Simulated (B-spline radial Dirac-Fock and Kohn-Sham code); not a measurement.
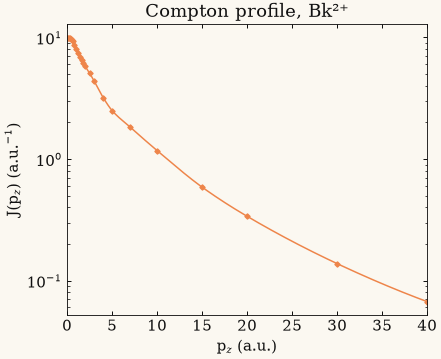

The total Compton profile J(pz). The figure is for Bk²⁺, configuration [Rn] 5f9. Method: the impulse approximation on the Dirac–Fock momentum density (average of configuration) (computed with a radial B-spline solver).

Describe what the figure shows.

J(0) = 9.97 a.u.⁻¹; the profile falls to half at pz ≈ 2.6 a.u. and is 5.80 at 2 a.u. and 3.20 at 4 a.u. Its area over all pz is the number of electrons, 95.
